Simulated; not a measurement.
# CH₂FGeNOS: what the fields show

Input file:

```
crystal:
  periodic: [false, false, false]
  atoms:
    - { symbol: O, position_ang: [2.2802, 0.2033, 0.7393] }
    - { symbol: C, position_ang: [0.888, 0.0702, 0.407] }
    - { symbol: "N", position_ang: [0.2566, -0.6625, -0.565] }
    - { symbol: Ge, position_ang: [-1.3908, -0.087, -0.3744] }
    - { symbol: F, position_ang: [-1.8687, 1.1137, -1.5859] }
    - { symbol: S, position_ang: [-0.6189, 0.7341, 1.2698] }
    - { symbol: H, position_ang: [2.9779, -0.1967, 0.1769] }
    - { symbol: H, position_ang: [-2.4322, -1.2322, -0.1234] }
basis:
  gaussian: { orbitals: def2-SVP }
hamiltonian:
  xc: b3lyp
  dispersion: d4
relax:
  f_tol: 0.02
  max_steps: 50
output:
  orbitals: {}
```

Command:

```sh
dft run input.yaml --threads 2 --pin off --max-ram 3072MiB --backend cpu --events-out ev --progress --plain --runs-dir out
```

The fields are those of the run's last geometry, not of the input's.

Computed with an electronic-structure code, RKS B3LYP-D4/def2-SVP.

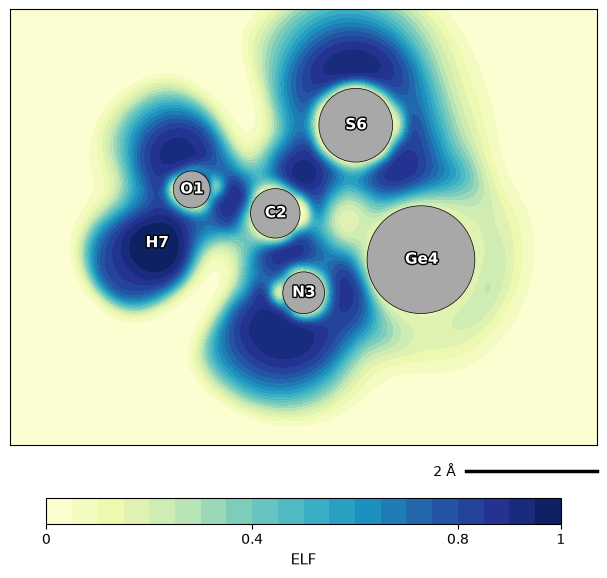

Figure 1. ELF on the plane of atoms O1, C2 and N3. Grey discs cover the atomic cores.

Q: What do the fields say about this system?

A: Atoms in the plane: O, C, N, Ge, S and H. C–N (1.29 Å): the ELF peaks at about 0.90 between the atoms; a covalent bond. C–O (1.33 Å): the ELF peaks at about 0.90 between the atoms: a shared but strongly polarised pair. C–S (1.82 Å): the ELF peaks at about 0.90 between the atoms (a covalent bond). Ge–N (1.86 Å): the ELF peaks at about 0.85 in the valence shell of N, 0.6 Å from its nucleus, and is about 0.50 at the midpoint. Ge–S (2.28 Å): the ELF peaks at about 0.85 in the valence shell of S, 0.9 Å from its nucleus, and is about 0.70 at the midpoint. The ELF also peaks beside N3, O1 and S6, away from the bonds: lone-pair regions.

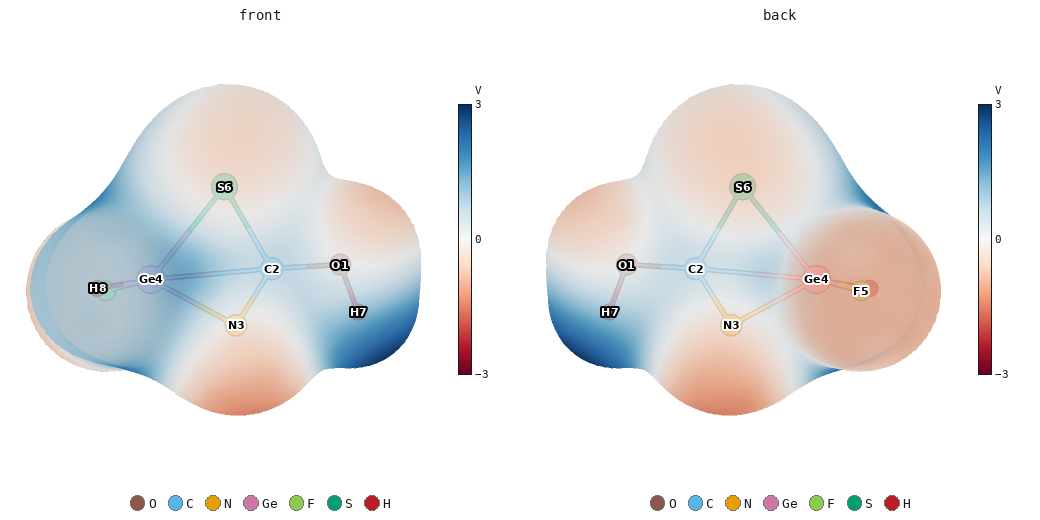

Figure 2. The electrostatic potential painted on the density surface at 0.002 e/bohr³, seen from the front and from behind; the colour scale runs from red (negative) to blue (positive).

Q: Which sites attract a positive test charge, and which a negative one?

A: A positive charge is drawn to the negative regions and a negative charge to the positive ones. The most negative region (about −1.4 V) lies over N3, the most positive (about +2.8 V) over H7. N3 is a likely acceptor of a hydrogen bond.

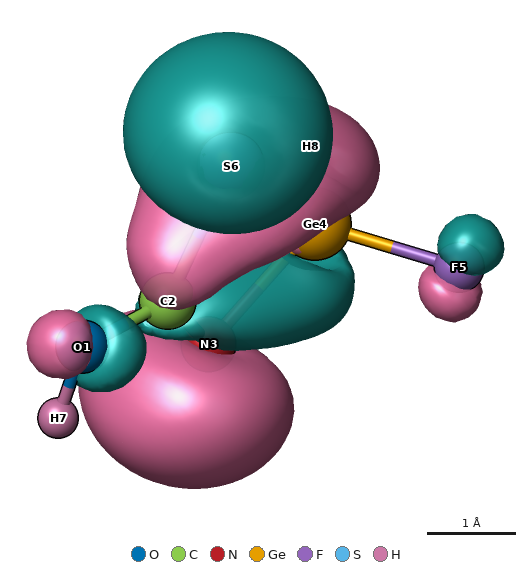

Figure 3. The HOMO−1 at ±0.08 Å⁻³ᐟ² (teal and pink are the two phases), seen at an oblique angle.

Q: What is the character of this orbital?

A: By Hirshfeld shares it lies mainly on N3 (about 50 %), S6 (about 30 %), Ge4 (about 10 %) and C2 (about 5 %); largely a combination of lone pairs on N3 and S6. Its energy is −7.48 eV.

Timing: the B3LYP-D4/def2-SVP relaxation behind this (8 atoms in its input) took 17 s of wall time on 2 threads of AMD EPYC 9R45 (Zen 5), with a peak memory of 0.32 GiB. The host was shared with other jobs. The program was a development build.
